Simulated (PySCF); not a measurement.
Input file:

```
{"job": {"kind": "nmr", "xc": "PBE", "basis": "pcSseg-1", "pop": false}, "charge": 0, "multiplicity": 1}
C      2.797230     0.302834     0.677574
O      1.641488     0.842112     1.286327
C      0.495978     0.096677     1.110583
O      0.145962    -0.705118     1.962621
C     -0.242725     0.368772    -0.091596
C     -1.421922    -0.263318    -0.342310
C     -2.237060    -0.007081    -1.566343
O     -1.938773    -1.158096     0.481434
H      2.663829     0.198376    -0.405313
H      3.046163    -0.673305     1.106473
H      3.600526     1.007488     0.882000
H      0.146497     1.102531    -0.774933
H     -1.750108     0.706802    -2.221548
H     -2.398818    -0.944052    -2.096046
H     -3.214282     0.372997    -1.273672
H     -1.333986    -1.247618     1.264748
```

Command:

```sh
OMP_NUM_THREADS=1 python ens_run.py task.json out
```

Geometry: GFN2-xTB; a saddle point, not a minimum.

All numbers below come from PBE/pcSseg-1, SCF density, gas phase, non-relativistic in PySCF.

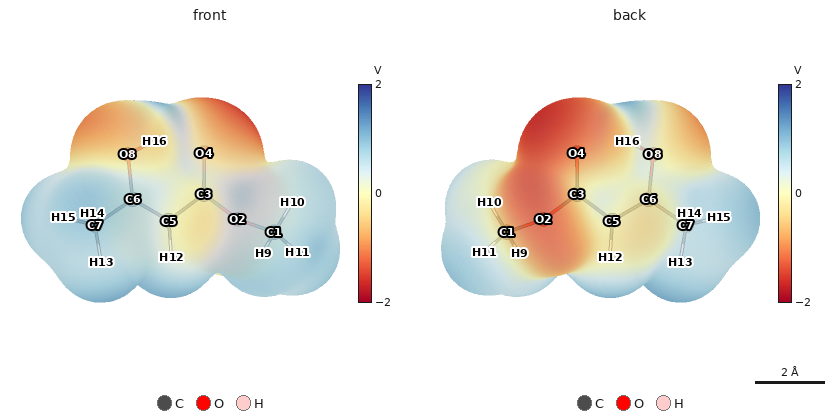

C₅H₈O₃. The molecular electrostatic potential painted on the density surface at 0.002 e/bohr³, seen from the front and from behind; the colour scale runs from red (negative) to blue (positive).

> Which sites attract a positive test charge, and which a negative one?

A positive charge is drawn to the negative regions and a negative charge to the positive ones. The most negative region (about −1.7 V, or −39 kcal/mol for a unit charge) lies over O4, the most positive (about +1.1 V, or +25 kcal/mol for a unit charge) over H12, H13 and H16. O4 is a likely acceptor of a hydrogen bond.

> How polar is the molecule by this calculation?

Its dipole moment is 3.22 D.

The PBE/pcSseg-1 NMR shielding run behind this (16 atoms in its input) took 46 s of wall time on one thread of AMD EPYC 7B13, with a peak memory of 0.67 GiB. The host was shared with other jobs, which can slow a run.
